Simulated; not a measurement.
Geometry relaxation of MgO3 (part 1 of 3)

MgO3 (P1, 8 atoms in the cell), computed with DFT PBE, scalar-relativistic, plane waves, PAW.

The structure was made by swapping elements on the sites of another compound; it need not be a known phase. The run did not end well. It belongs to a series of runs on one base structure; here: Ni3Sn (D0_19) type (P6_3/mmc, No. 194); cell x1, atoms moved at random (sigma 0.1 Å) and cell strained at random (1.5 %), then relaxed without symmetry.

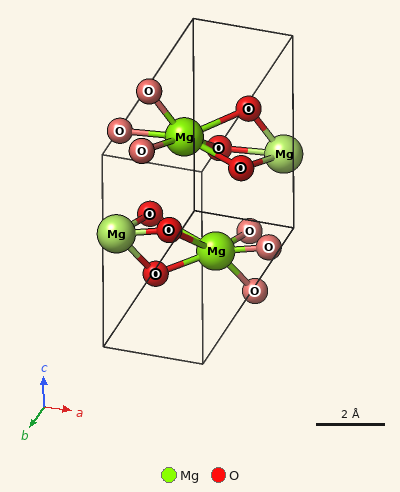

*The starting structure (ball-and-stick view of the cell of the calculation, seen at an oblique angle; neighbours outside the cell are drawn fainter).*

Input file
```yaml
crystal:
  lattice:
    - [0.009473071, -0.0080077598, 3.4594614311]
    - [6.0433316456, 0.1074458337, 0.0164373876]
    - [-2.9286150012, 5.2173154207, -0.0202519642]
  atoms:
    - { symbol: Mg, position: [0.2167825848, 0.3399120047, 0.6445772683] }
    - { symbol: Mg, position: [0.7986152021, 0.6339966971, 0.3107576637] }
    - { symbol: O, position: [0.2801606145, 0.7855736535, 0.5655076784], spin: 0.65 }
    - { symbol: O, position: [0.7899455694, 0.2574374843, 0.7840901999], spin: 0.65 }
    - { symbol: O, position: [0.1679999268, 0.4559145326, 0.2371045], spin: 0.65 }
    - { symbol: O, position: [0.6843134259, 0.2276561454, 0.4438602935], spin: 0.65 }
    - { symbol: O, position: [0.2928680035, 0.7426579716, 0.2243932181], spin: 0.65 }
    - { symbol: O, position: [0.7693146729, 0.5568515108, 0.789709178], spin: 0.65 }
basis:
  ecutwfc: 420
kpoints:
  mp_grid: { grid: [8, 6, 6] }
hamiltonian:
  xc: pbe
scf:
  occupations: { method: gaussian, width: 0.1 }
output:
  forces: true
  stress: true
  eigenvalues: true
  populations: true
magnetization:
  spin_polarized: true
relax:
  adjacent_minimum: "off"
  f_tol: 0.015
  max_steps: 120
  cell: { stress_tol: 0.15 }
```

Run on 1 thread of Intel Xeon (Granite Rapids), 176 GiB of memory available, shared host.

Launch command:
```bash
dft run input.yaml --threads 1 --pin off --max-ram 2560MiB --backend cpu --events-out ev --progress --plain --runs-dir out
```

What the program printed
```
Engine: dft, x86_64-unknown-linux-gnu
Pseudopotentials: kind: paw
Pseudopotential: Mg, paw, valence charge 10, recommended cutoff 420 eV (normal), Mg.paw
Pseudopotential: O, paw, valence charge 6, recommended cutoff 420 eV (normal), O.paw
Functional definition: PBE
  parameter kappa = 0.804
  parameter beta = 0.06672455060314922
  exchange = pbe_x(kappa = kappa, mu = beta*pi^2/3)
  correlation = pbe_c(beta = beta)
Crystal: 8 atoms, lattice volume = 110.164 Å³
Basis set: ecut = 420 eV, 2153 PW (Γ), exchange–correlation on 48×90×80 points (8 copies of the dense FFT grid, shifted against one another)
Bands: 38, of which v1, the nominal top of the filled ones, is band 28 counted from 1 (27 counted from 0)
Symmetry: 1 space group operations
Space group: P1 (ITA 1), of the structure as read, at distance tolerance 4.8e-5 Å
Magnetic group: BNS 1.1 (UNI 1), of the structure as read, at distance tolerance 4.8e-5 Å
k-points: 148 of 288 (time reversal used)
Non-local potential: Mg, projectors of the file, l = 0: 3, l = 1: 2, l = 2: 1
Non-local potential: O, projectors of the file, l = 0: 2, l = 1: 2, l = 2: 1
PAW form: soft (Blöchl's): semilocal exchange-correlation on the pseudo side does not see the compensation charge
PAW one-centre angular grid: Mg, 110 points (default); XC on 64 Gauss nodes
PAW one-centre angular grid: O, 110 points (default); XC on 64 Gauss nodes
Initial density: superposition of atomic densities (chi_scale 0.1, normalization cell, long waves kept (reshape's long-wave potential 0.12 eV rms))
Starting moments: Σ|m| = 3.9 μB on 6 of 8 sites
Initial wavefunctions: pseudopotential atomic-orbital guess
Functional: x = pbe(κ = 0.804, μ = 0.2195149727645171), c = pbe(β = 0.06672455060314922)
SCF iter   1: F=—  HF=-7240.131276 eV  |F-HF|=—  |Δ(HF+E_count)|=         —  Δρ=6.63e-2 (↑6.58e-2 ↓6.63e-2)  dr2=1.28e1  dr2_m=6.59e-1  M=2.693 μB ∫|m|=2.821 μB  β_m=0.30  ethr=3.10e-3  ⟨swp⟩=5.8  Hψ=46417  notcnv=0  defer=343
preconditioner: auto → Kerker (q_TF=auto, 2.437 Å⁻¹)  [metal: Δε(μ)=0.001 eV  Ē_g=13.112 eV  σ=0.100 eV  W_gap=0.00  n_scr=32 (ndim 8)  ℏωp=22.4 eV  f_vac=0.141  D(μ)=9.10/eV (n_scr^D=112)]
spin=Collinear: Kerker preconditioning applied to the charge; magnetization (m = ρ↑ − ρ↓) channel mixes plain (no charge-response kernel on spin).
SCF iter   2: F=—  HF=-7238.611054 eV  |F-HF|=—  |Δ(HF+E_count)|=    1.52e0  Δρ=5.07e-2 (↑4.79e-2 ↓5.07e-2)  dr2=4.66e0  dr2_m=7.60e-1  M=3.651 μB ∫|m|=3.737 μB  β_m=0.30  ethr=3.10e-3  ⟨swp⟩=2.8  Hψ=21899  notcnv=0  defer=1256
SCF iter   3: F=—  HF=-7238.217884 eV  |F-HF|=—  |Δ(HF+E_count)|=   3.93e-1  Δρ=3.79e-2 (↑3.33e-2 ↓3.79e-2)  dr2=2.55e0  dr2_m=4.40e-1  M=3.602 μB ∫|m|=3.698 μB  β_m=0.30  ethr=3.10e-3  ⟨swp⟩=2.6  Hψ=13836  notcnv=0  defer=1256
SCF iter   4: F=—  HF=-7237.573245 eV  |F-HF|=—  |Δ(HF+E_count)|=   6.45e-1  Δρ=2.15e-2 (↑2.15e-2 ↓2.13e-2)  dr2=4.52e-1  dr2_m=4.00e-1  M=3.915 μB ∫|m|=4.005 μB  β_m=0.30  ethr=3.10e-3  ⟨swp⟩=2.5  Hψ=23364  notcnv=0  defer=1225
SCF iter   5: F=—  HF=-7237.586698 eV  |F-HF|=—  |Δ(HF+E_count)|=   1.35e-2  Δρ=1.89e-2 (↑1.89e-2 ↓1.59e-2)  dr2=2.20e-1  dr2_m=2.66e-1  M=3.973 μB ∫|m|=4.072 μB  β_m=0.30  ethr=8.06e-4  ⟨swp⟩=2.5  Hψ=11813  notcnv=0  defer=1225
SCF iter   6: F=—  HF=-7237.610658 eV  |F-HF|=—  |Δ(HF+E_count)|=   2.40e-2  Δρ=1.42e-2 (↑1.42e-2 ↓1.26e-2)  dr2=1.11e-1  dr2_m=1.63e-1  M=3.986 μB ∫|m|=4.093 μB  β_m=0.30  ethr=3.93e-4  ⟨swp⟩=2.6  Hψ=15247  notcnv=0  defer=1225
SCF iter   7: F=—  HF=-7237.633204 eV  |F-HF|=—  |Δ(HF+E_count)|=   2.25e-2  Δρ=1.03e-2 (↑9.98e-3 ↓1.03e-2)  dr2=3.46e-2  dr2_m=9.71e-2  M=3.988 μB ∫|m|=4.103 μB  β_m=0.30  ethr=1.98e-4  ⟨swp⟩=2.0  Hψ=21447  notcnv=0  defer=1263
SCF iter   8: F=—  HF=-7237.658618 eV  |F-HF|=—  |Δ(HF+E_count)|=   2.54e-2  Δρ=8.35e-3 (↑8.18e-3 ↓8.35e-3)  dr2=1.86e-2  dr2_m=6.63e-2  M=3.997 μB ∫|m|=4.119 μB  β_m=0.30  ethr=6.19e-5  ⟨swp⟩=2.5  Hψ=18356  notcnv=0  defer=1263
SCF iter   9: F=—  HF=-7237.676859 eV  |F-HF|=—  |Δ(HF+E_count)|=   1.82e-2  Δρ=6.54e-3 (↑6.52e-3 ↓6.54e-3)  dr2=9.34e-3  dr2_m=4.12e-2  M=3.999 μB ∫|m|=4.126 μB  β_m=0.30  ethr=3.32e-5  ⟨swp⟩=2.1  Hψ=18390  notcnv=0  defer=1263
Mixer restart at iter 9: flushing history
spin-set hold released at iteration 9 (site moments contracting): the magnetisation degrees of freedom join the quasi-Newton model from the next iteration; the mixer history was flushed
SCF iter  10: F=—  HF=-7237.688658 eV  |F-HF|=—  |Δ(HF+E_count)|=   1.18e-2  Δρ=5.22e-3 (↑5.20e-3 ↓5.22e-3)  dr2=7.97e-3  dr2_m=2.60e-2  M=3.999 μB ∫|m|=4.132 μB  β_m=0.57  ethr=1.67e-5  ⟨swp⟩=1.3  Hψ=10571  notcnv=0  defer=1263
SCF iter  11: F=—  HF=-7237.709507 eV  |F-HF|=—  |Δ(HF+E_count)|=   2.08e-2  Δρ=1.21e-3 (↑1.21e-3 ↓7.43e-4)  dr2=3.52e-3  dr2_m=6.22e-4  M=4.000 μB ∫|m|=4.152 μB  β_m=0.73  ethr=1.42e-5  ⟨swp⟩=2.0  Hψ=17713  notcnv=0  defer=1263
SCF iter  12: F=—  HF=-7237.710651 eV  |F-HF|=—  |Δ(HF+E_count)|=   1.14e-3  Δρ=7.32e-4 (↑4.47e-4 ↓7.32e-4)  dr2=3.03e-3  dr2_m=8.47e-5  M=4.000 μB ∫|m|=4.154 μB  β_m=0.76  ethr=6.29e-6  ⟨swp⟩=2.1  Hψ=13852  notcnv=0  defer=1263
SCF iter  13: F=—  HF=-7237.710833 eV  |F-HF|=—  |Δ(HF+E_count)|=   1.81e-4  Δρ=5.51e-4 (↑3.67e-4 ↓5.51e-4)  dr2=1.32e-3  dr2_m=4.53e-5  M=4.000 μB ∫|m|=4.155 μB  β_m=0.81  ethr=5.41e-6  ⟨swp⟩=1.7  Hψ=10809  notcnv=0  defer=1263
SCF iter  14: F=—  HF=-7237.710938 eV  |F-HF|=—  |Δ(HF+E_count)|=   1.05e-4  Δρ=3.09e-4 (↑3.09e-4 ↓3.04e-4)  dr2=6.34e-4  dr2_m=1.51e-5  M=4.000 μB ∫|m|=4.154 μB  β_m=0.83  ethr=2.36e-6  ⟨swp⟩=2.7  Hψ=15183  notcnv=0  defer=1263
SCF iter  15: F=—  HF=-7237.710981 eV  |F-HF|=—  |Δ(HF+E_count)|=   4.37e-5  Δρ=3.17e-4 (↑3.17e-4 ↓3.08e-4)  dr2=4.40e-4  dr2_m=1.07e-5  M=4.000 μB ∫|m|=4.154 μB  β_m=0.70  ethr=1.13e-6  ⟨swp⟩=2.1  Hψ=14703  notcnv=0  defer=1263
SCF iter  16: F=—  HF=-7237.710938 eV  |F-HF|=—  |Δ(HF+E_count)|=   4.38e-5  Δρ=1.43e-4 (↑9.25e-5 ↓1.43e-4)  dr2=7.73e-5  dr2_m=5.32e-6  M=4.000 μB ∫|m|=4.154 μB  β_m=0.70  ethr=7.85e-7  ⟨swp⟩=2.5  Hψ=14303  notcnv=0  defer=1261
SCF iter  17: F=—  HF=-7237.710809 eV  |F-HF|=—  |Δ(HF+E_count)|=   1.28e-4  Δρ=6.73e-5 (↑3.88e-5 ↓6.73e-5)  dr2=1.72e-5  dr2_m=7.77e-7  M=4.000 μB ∫|m|=4.154 μB  β_m=0.80  ethr=1.38e-7  ⟨swp⟩=1.8  Hψ=12872  notcnv=0  defer=1256
SCF iter  18: F=—  HF=-7237.710809 eV  |F-HF|=—  |Δ(HF+E_count)|=   3.90e-7  Δρ=6.57e-5 (↑6.57e-5 ↓5.53e-5)  dr2=1.81e-5  dr2_m=2.65e-7  M=4.000 μB ∫|m|=4.154 μB  β_m=0.68  ethr=3.07e-8  ⟨swp⟩=2.0  Hψ=13843  notcnv=0  defer=1256
SCF iter  19: F=—  HF=-7237.710806 eV  |F-HF|=—  |Δ(HF+E_count)|=   2.40e-6  Δρ=2.24e-5 (↑1.94e-5 ↓2.24e-5)  dr2=1.53e-6  dr2_m=2.05e-7  M=4.000 μB ∫|m|=4.154 μB  β_m=0.84  ethr=3.07e-8  ⟨swp⟩=1.7  Hψ=12258  notcnv=0  defer=1256
SCF iter  20: F=—  HF=-7237.710807 eV  |F-HF|=—  |Δ(HF+E_count)|=   2.38e-7  Δρ=2.24e-5 (↑1.32e-5 ↓2.24e-5)  dr2=1.19e-6  dr2_m=7.90e-8  M=4.000 μB ∫|m|=4.154 μB  β_m=0.71  ethr=2.74e-9  ⟨swp⟩=2.0  Hψ=14534  notcnv=0  defer=1256
SCF iter  21: F=—  HF=-7237.710807 eV  |F-HF|=—  |Δ(HF+E_count)|=   6.85e-8  Δρ=1.41e-5 (↑4.69e-6 ↓1.41e-5)  dr2=3.61e-7  dr2_m=3.94e-8  M=4.000 μB ∫|m|=4.154 μB  β_m=0.65  ethr=2.12e-9  ⟨swp⟩=2.0  Hψ=14721  notcnv=0  defer=1256
SCF iter  22: F=-7237.710807 eV  HF=-7237.710807 eV  |F-HF|=1.23e-8  |Δ(HF+E_count)|=   1.53e-8  Δρ=4.98e-6 (↑4.74e-6 ↓4.98e-6)  dr2=7.79e-8  dr2_m=8.44e-9  M=4.000 μB ∫|m|=4.154 μB  ethr=1.79e-10  ⟨swp⟩=10.0  Hψ=52737  notcnv=0
SCF 1 converged in 22 iterations: F = -7237.710807 eV  dr2 = 7.79e-8
  greatest PAW one-centre occupation: 1.000 electrons in one spin orbital (limit 2), on the Mg atom at site 1 (counted from 0), in its partial waves of l = 1
relax step   1: F+E_penalty+E_count = -7237.71080663 eV  Δ(F+E_penalty+E_count) = +0.000e0 eV  max|allowed force component| = 8.707e0 eV/Å  Δτ_max = 0.0000 Å  P = +8.249 GPa  Ω = 110.164 Å³  (22 SCF iters, dr2 threshold 1.00e-7 eV, accepted)
Crystal: 8 atoms, lattice volume = 111.993 Å³
Basis set: ecut = 420 eV, 2187 PW (Γ), exchange–correlation on 48×90×80 points (8 copies of the dense FFT grid, shifted against one another)
Initial density: handed on by an earlier stage of this run
Starting moments: Σ|m| = 3.9 μB on 6 of 8 sites; this step starts from the density that it was given
Initial wavefunctions: those handed on with the density
iter 1 solved again at ethr=2.73e-3 eV; its pass at ethr=3.10e-3 eV (dr2=1.53e0 eV) is discarded
SCF iter   1: F=—  HF=-7239.253645 eV  |F-HF|=—  |Δ(HF+E_count)|=         —  Δρ=4.37e-2 (↑2.96e-2 ↓4.37e-2)  dr2=1.53e0  dr2_m=6.30e-1  M=4.000 μB ∫|m|=4.206 μB  β_m=0.30  ethr=2.73e-3  ⟨swp⟩=1.2  Hψ=53046  notcnv=0
preconditioner: auto → Resta (q_TF=auto, 2.431 Å⁻¹)  ε∞=3.7  [insulator: Δε(μ)=0.669 eV  Ē_g=13.452 eV  σ=0.100 eV  W_gap=1.00  n_scr=32 (ndim 8)  ℏωp=22.2 eV  f_vac=0.193  D(μ)=0.00/eV (n_scr^D=0)  ε∞_Penn≈3.7]
spin=Collinear: Resta preconditioning applied to the charge; magnetization (m = ρ↑ − ρ↓) channel mixes plain (no charge-response kernel on spin).
SCF iter   2: F=—  HF=-7239.401219 eV  |F-HF|=—  |Δ(HF+E_count)|=   1.48e-1  Δρ=3.07e-2 (↑2.01e-2 ↓3.07e-2)  dr2=4.53e-1  dr2_m=3.34e-1  M=4.000 μB ∫|m|=4.193 μB  β_m=0.46  ethr=2.73e-3  ⟨swp⟩=2.0  Hψ=14213  notcnv=0
SCF iter   3: F=—  HF=-7239.666592 eV  |F-HF|=—  |Δ(HF+E_count)|=   2.65e-1  Δρ=1.51e-2 (↑1.11e-2 ↓1.51e-2)  dr2=2.59e-1  dr2_m=8.60e-2  M=4.000 μB ∫|m|=4.181 μB  β_m=0.53  ethr=8.09e-4  ⟨swp⟩=2.5  Hψ=21365  notcnv=0  defer=791
SCF iter   4: F=—  HF=-7239.734336 eV  |F-HF|=—  |Δ(HF+E_count)|=   6.77e-2  Δρ=2.72e-3 (↑2.10e-3 ↓2.72e-3)  dr2=9.59e-3  dr2_m=2.79e-3  M=4.000 μB ∫|m|=4.171 μB  β_m=0.59  ethr=4.63e-4  ⟨swp⟩=2.0  Hψ=18001  notcnv=0  defer=1061
SCF iter   5: F=—  HF=-7239.736814 eV  |F-HF|=—  |Δ(HF+E_count)|=   2.48e-3  Δρ=2.51e-3 (↑1.22e-3 ↓2.51e-3)  dr2=9.43e-3  dr2_m=1.69e-3  M=4.000 μB ∫|m|=4.169 μB  β_m=0.55  ethr=1.71e-5  ⟨swp⟩=2.1  Hψ=15942  notcnv=0  defer=1061
SCF iter   6: F=—  HF=-7239.736232 eV  |F-HF|=—  |Δ(HF+E_count)|=   5.81e-4  Δρ=5.56e-4 (↑4.59e-4 ↓5.56e-4)  dr2=2.04e-4  dr2_m=1.83e-4  M=4.000 μB ∫|m|=4.169 μB  β_m=0.64  ethr=1.68e-5  ⟨swp⟩=2.3  Hψ=12938  notcnv=0  defer=1061
SCF iter   7: F=—  HF=-7239.735970 eV  |F-HF|=—  |Δ(HF+E_count)|=   2.62e-4  Δρ=3.44e-4 (↑2.09e-4 ↓3.44e-4)  dr2=1.27e-4  dr2_m=5.40e-5  M=4.000 μB ∫|m|=4.169 μB  β_m=0.72  ethr=3.63e-7  ⟨swp⟩=2.0  Hψ=16857  notcnv=0  defer=1053
SCF iter   8: F=—  HF=-7239.736016 eV  |F-HF|=—  |Δ(HF+E_count)|=   4.62e-5  Δρ=2.82e-4 (↑1.49e-4 ↓2.82e-4)  dr2=1.44e-4  dr2_m=1.98e-5  M=4.000 μB ∫|m|=4.169 μB  β_m=0.59  ethr=2.26e-7  ⟨swp⟩=2.0  Hψ=15557  notcnv=0  defer=1053
SCF iter   9: F=—  HF=-7239.736004 eV  |F-HF|=—  |Δ(HF+E_count)|=   1.25e-5  Δρ=7.43e-5 (↑6.17e-5 ↓7.43e-5)  dr2=2.99e-6  dr2_m=3.67e-6  M=4.000 μB ∫|m|=4.169 μB  β_m=0.80  ethr=2.26e-7  ⟨swp⟩=2.1  Hψ=13021  notcnv=0  defer=1055
SCF iter  10: F=—  HF=-7239.736008 eV  |F-HF|=—  |Δ(HF+E_count)|=   3.74e-6  Δρ=4.67e-5 (↑3.13e-5 ↓4.67e-5)  dr2=2.60e-6  dr2_m=1.00e-6  M=4.000 μB ∫|m|=4.169 μB  β_m=0.87  ethr=1.43e-9  ⟨swp⟩=9.7  Hψ=52388  notcnv=0
SCF iter  11: F=—  HF=-7239.736009 eV  |F-HF|=—  |Δ(HF+E_count)|=   1.10e-6  Δρ=4.67e-5 (↑2.47e-5 ↓4.67e-5)  dr2=4.95e-6  dr2_m=2.65e-7  M=4.000 μB ∫|m|=4.169 μB  β_m=0.68  ethr=4.65e-9  ⟨swp⟩=2.1  Hψ=15760  notcnv=0
SCF iter  12: F=-7239.736008 eV  HF=-7239.736008 eV  |F-HF|=2.69e-7  |Δ(HF+E_count)|=   5.90e-7  Δρ=1.40e-5 (↑9.31e-6 ↓1.40e-5)  dr2=3.58e-7  dr2_m=5.71e-8  M=4.000 μB ∫|m|=4.169 μB  ethr=1.43e-9  ⟨swp⟩=4.0  Hψ=39282  notcnv=0
SCF 2 converged in 12 iterations: F = -7239.736008 eV  dr2 = 3.58e-7
[... from here on the iterations of each SCF are left out, up to the last one ...]
relax step   2: F+E_penalty+E_count = -7239.73600787 eV  Δ(F+E_penalty+E_count) = -2.025e0 eV  max|allowed force component| = 5.002e0 eV/Å  Δτ_max = 0.1947 Å  P = +2.724 GPa  Ω = 111.993 Å³  energy of the carried Pulay correction = -7.507e-3 eV  (12 SCF iters, dr2 threshold 8.00e-7 eV, accepted)
Crystal: 8 atoms, lattice volume = 113.151 Å³
Basis set: ecut = 420 eV, 2221 PW (Γ), exchange–correlation on 48×90×80 points (8 copies of the dense FFT grid, shifted against one another)
preconditioner: auto → none  [metal: Δε(μ)=0.001 eV  Ē_g=14.617 eV  σ=0.100 eV  W_gap=0.01  n_scr=30 (ndim 8)  ℏωp=22.1 eV  f_vac=0.205  D(μ)=4.92/eV (n_scr^D=42)]
preconditioner: auto → Resta (q_TF=auto, 2.426 Å⁻¹)  ε∞=3.3  [insulator: Δε(μ)=0.762 eV  Ē_g=14.618 eV  σ=0.100 eV  W_gap=1.00  n_scr=30 (ndim 8)  ℏωp=22.1 eV  f_vac=0.205  D(μ)=0.00/eV (n_scr^D=0)  ε∞_Penn≈3.3]
spin=Collinear: Resta preconditioning applied to the charge; magnetization (m = ρ↑ − ρ↓) channel mixes plain (no charge-response kernel on spin).
SCF 3 converged in 14 iterations: F = -7241.208632 eV  dr2 = 1.89e-8
relax step   3: F+E_penalty+E_count = -7241.20863160 eV  Δ(F+E_penalty+E_count) = -1.473e0 eV  max|allowed force component| = 3.759e0 eV/Å  Δτ_max = 0.1948 Å  P = +5.227 GPa  Ω = 113.151 Å³  energy of the carried Pulay correction = -1.219e-2 eV  (14 SCF iters, dr2 threshold 8.00e-7 eV, accepted)
Crystal: 8 atoms, lattice volume = 111.989 Å³
preconditioner: auto → Resta (q_TF=auto, 2.431 Å⁻¹)  ε∞=3.5  [insulator: Δε(μ)=0.447 eV  Ē_g=14.164 eV  σ=0.100 eV  W_gap=1.00  n_scr=28 (ndim 8)  ℏωp=22.2 eV  f_vac=0.177  D(μ)=0.00/eV (n_scr^D=0)  ε∞_Penn≈3.5]
spin=Collinear: Resta preconditioning applied to the charge; magnetization (m = ρ↑ − ρ↓) channel mixes plain (no charge-response kernel on spin).
SCF 4 converged in 14 iterations: F = -7241.608579 eV  dr2 = 4.01e-9
relax step   4: F+E_penalty+E_count = -7241.60857917 eV  Δ(F+E_penalty+E_count) = -3.999e-1 eV  max|allowed force component| = 1.518e0 eV/Å  Δτ_max = 0.1945 Å  P = +0.425 GPa  Ω = 111.989 Å³  energy of the carried Pulay correction = -7.492e-3 eV  (14 SCF iters, dr2 threshold 8.00e-7 eV, accepted)
Crystal: 8 atoms, lattice volume = 111.286 Å³
Basis set: ecut = 420 eV, 2173 PW (Γ), exchange–correlation on 48×90×80 points (8 copies of the dense FFT grid, shifted against one another)
iter 1 solved again at ethr=1.08e-3 eV; its pass at ethr=3.10e-3 eV (dr2=6.04e-1 eV) is discarded
```
